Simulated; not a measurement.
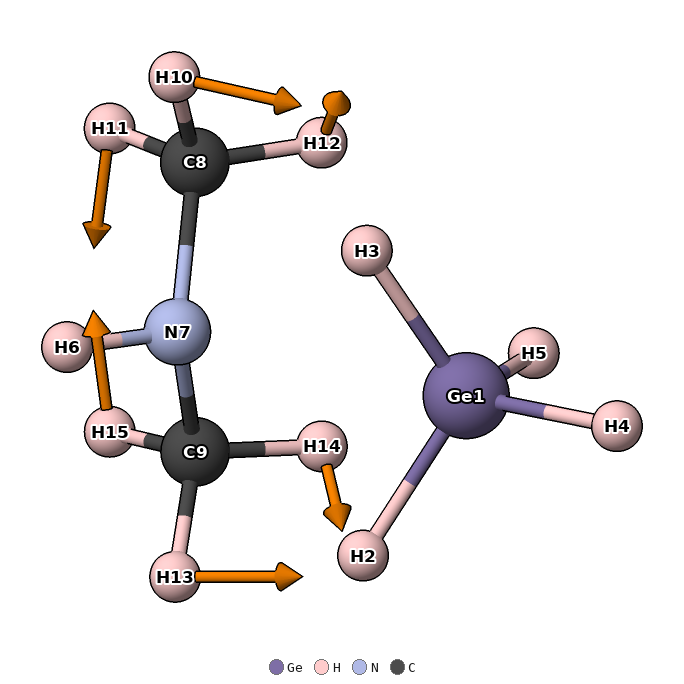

The arrows show one normal mode. Harmonic vibrations computed with RKS PBE0-D4/def2-TZVP at a stationary point of the same level.

Q: What kind of motion is it?

A: Mostly H–C–H bending.

Q: Estimate its harmonic wavenumber.

A: 1488 cm⁻¹; it is mode 26 of 39 counted from the lowest.

Timing: a run of the PBE0-D4/def2-TZVP vibrational analysis behind this (15 atoms in its input) took 2.5 min (wall time) on 8 threads of Arm Neoverse V2. The host was shared with other jobs. The program was a development build.
